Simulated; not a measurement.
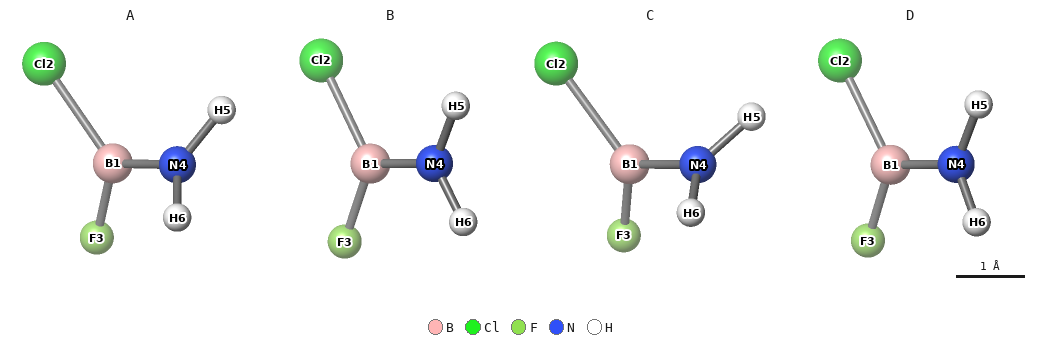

4 geometries from one relaxation of BNH2ClF, in shuffled order. The picture is a ball-and-stick view, seen from a free direction.

The run prepares the start of a later molecular dynamics calculation, from a guessed geometry.

These are results of RKS PBE/def2-SVP, not measurements. Set-up: no spin polarisation; force threshold 0.02 eV/Å; at most 40 steps.

Question: Put them in the order of the run, from the start to the converged end.

Answer: C, A, D, B. They are steps 0, 1, 3, 6, at +1.115 eV, +0.548 eV, +0.044 eV relative to the last. H6 moves most after the best rigid fit: 0.70 Å. Largest moves by element: H 0.70 Å, Cl 0.42 Å, F 0.42 Å, B 0.09 Å, N 0.08 Å. Near-neighbour distances that change, for instance: B1–N4 1.550 → 1.400 Å, B1–Cl2 1.860 → 1.781 Å, N4–H5 1.060 → 1.018 Å, B1–F3 1.320 → 1.341 Å. Bond angles that change, for instance: H5–N4–H6 120.0° → 115.1°, B1–N4–H5 120.0° → 123.0°. Among other motions, groups turn about B1–N4 by about 65°. The energy falls by 1.115 eV in 6 geometry steps. The largest force component goes from 3.4 to 0.018 eV/Å.

Cost: the PBE/def2-SVP relaxation behind this (6 atoms in its input) took 12 s of wall time on one thread of Arm Neoverse V2, with a peak memory of 0.15 GiB. Command: `dft run input.yaml --threads 1 --pin off --max-ram 2048MiB --backend cpu --events-out ev --progress --plain --runs-dir out`. The host was shared with other jobs. The program was a development build.
